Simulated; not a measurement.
Run report: C2H5ClSi (charge +1), single-point calculation

C2H5ClSi, charge +1, multiplicity 2, computed with wB97M-V/def2-SVP, UKS.

The geometry was optimised with PBE0/def2-SVP.

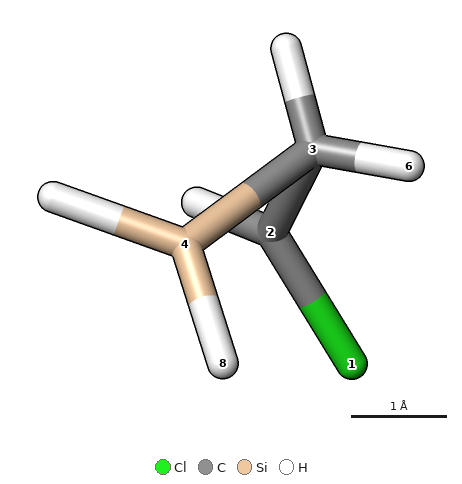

The input geometry (stick view, seen at a tilt; atoms are numbered from 1 in the order of the input).

Input
```yaml
crystal:
  periodic: [false, false, false]
  atoms:
    - {symbol: Cl, position_ang: [-0.675726, -0.470650, -2.182434]}
    - {symbol: C, position_ang: [-0.317354, 0.468219, -0.828768]}
    - {symbol: C, position_ang: [0.916289, 0.313484, -0.072825]}
    - {symbol: Si, position_ang: [-0.308082, -0.632800, 1.020349]}
    - {symbol: H, position_ang: [-0.966422, 1.344334, -0.689509]}
    - {symbol: H, position_ang: [1.691824, -0.328324, -0.512177]}
    - {symbol: H, position_ang: [1.281481, 1.226554, 0.419417]}
    - {symbol: H, position_ang: [-0.496074, -2.071983, 0.759056]}
    - {symbol: H, position_ang: [-1.037136, 0.104965, 2.069692]}
basis:
  gaussian: {orbitals: def2-SVP}
total_charge: 1
magnetization: {spin_polarized: true, initial_magnetization: 1}
hamiltonian: {xc: {name: wB97M-V}}
```

Launched with:
```bash
dft run job.yaml --threads 1 --pin off --max-ram 3480MiB --events-out events.jsonl --progress --plain --runs-dir runs
```

Output
```
Functional definition: wB97M-V
  name "wB97M-V"
  parameter omega = 0.3/bohr
  parameter cx = 0.15
  parameter cx01 = 1.007
  parameter cx10 = 0.259
  parameter css00 = 0.443
  parameter css04 = -1.437
  parameter css10 = -4.535
  parameter css20 = -3.390
  parameter css43 = 4.278
  parameter cos00 = 1.000
  parameter cos10 = 1.358
  parameter cos20 = 2.924
  parameter cos21 = -8.812
  parameter cos60 = -1.390
  parameter cos61 = 9.142
  parameter b = 6.0
  parameter c = 0.01
  gx(w, u) = 1 - cx + cx01*u + cx10*w
  gss(w, u) = css00 + css04*u^4 + css10*w + css20*w^2 + css43*w^4*u^3
  gos(w, u) = cos00 + cos10*w + (cos20 + cos21*u)*w^2 + (cos60 + cos61*u)*w^6
  exchange = spin_sum(e_x_unif_sr(omega)*gx(b97_w, b97_u_x)) + cx*exact_x_sr(omega) + exact_x_lr(omega)
  correlation = spin_sum(e_c_pw_mod_same_spin*gss(b97_w, b97_u_same))
      + integral(e_c_pw_mod_opposite_spin*gos(b97_w_opposite, b97_u_opposite)) + vv10(b, c)
878 factors; integrals over basis functions are off by at most 1.3e-3 eV
267 factors; integrals over basis functions are off by at most 6.2e-6 eV
mean field evaluation 1: about -22530.8033 eV, gradient 3.0e1 eV
mean field evaluation 2: about -22531.8993 eV, gradient 2.7e1 eV
mean field evaluation 4: about -22535.5557 eV, gradient 1.3e0 eV
mean field evaluation 8: about -22535.6593 eV, gradient 6.9e-2 eV
mean field evaluation 16: about -22535.6595 eV, gradient 5.5e-4 eV
mean field -22535.65947954 eV, -828.1702106544 hartree, gradient 5.5e-5 eV, S^2 0.754504; 0 other end points of the search recorded, 0 dependent functions left out
reference -22535.65951602 eV, -828.1702119952 hartree; 24, 23 occupied and 65, 66 virtual orbitals, 878 factors
Total energy: -22535.65951602 eV, -828.1702119952 hartree
```

Summary

```json
{"quantity": "outcome", "value": "converged"}
{"quantity": "total energy", "value": "−828.170212 hartree"}
{"quantity": "basis functions", "value": "89"}
{"quantity": "⟨S²⟩", "value": "0.755"}
{"quantity": "SCF solution under orbital rotations", "value": "stable"}
{"quantity": "hardware", "value": "1 thread of Intel Xeon @ 2.90GHz (Ice Lake), 64 GiB of memory available, shared host"}
{"quantity": "wall time", "value": "20 s"}
{"quantity": "peak memory", "value": "0.41 GiB"}
```
